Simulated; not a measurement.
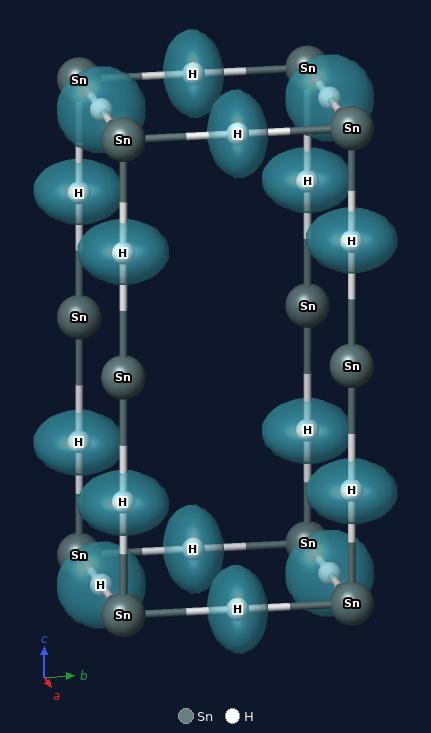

*SnH₂. Isosurface of the ELF at 0.9 (cyan), seen slightly off an axis. Core shells and regions of very low density are left out. Sticks mark near contacts.*

Space group P4/mmm; a structure generated by program, which may or may not match a known phase.

These are results of an electronic-structure code, DFT PBE, scalar-relativistic, plane waves, PAW, not measurements.

```cif
data_structure
_symmetry_space_group_name_H-M 'P 1'
_symmetry_Int_Tables_number 1
_cell_length_a 3.7594
_cell_length_b 3.7594
_cell_length_c 7.9644
_cell_angle_alpha 90.000
_cell_angle_beta 90.000
_cell_angle_gamma 90.000
_cell_volume 112.56
loop_
_atom_site_label
_atom_site_type_symbol
_atom_site_fract_x
_atom_site_fract_y
_atom_site_fract_z
_atom_site_occupancy
Sn1 Sn 0.00000 0.00000 0.00000 1
Sn2 Sn 0.00000 0.00000 0.50000 1
H1 H 0.50000 0.00000 0.00000 1
H2 H 0.00000 0.50000 0.00000 1
H3 H 0.00000 0.00000 0.23826 1
H4 H 0.00000 0.00000 0.76174 1
```

### Identify the bonds, lone pairs and shells in this picture.

The surface consists of four regions around hydrogen nuclei, counted in one cell of 6 atoms. Regions shared between cells count once.

Values along some short contacts:
Sn–H (1.88 Å): the ELF climbs to about 1 towards the hydrogen. Sn–H (2.08 Å): the ELF climbs to about 1 towards the hydrogen.

The PBE cell relaxation behind this (6 atoms in its input) took 52 s of wall time on one thread of Intel Xeon Platinum 8259CL (Skylake/Cascade Lake), with a peak memory of 0.56 GiB. The command was `dft run input.yaml --threads 1 --pin off --max-ram 2048MiB --backend cpu --events-out ev --progress --plain --runs-dir out`. The host was shared, and the program was a development build.
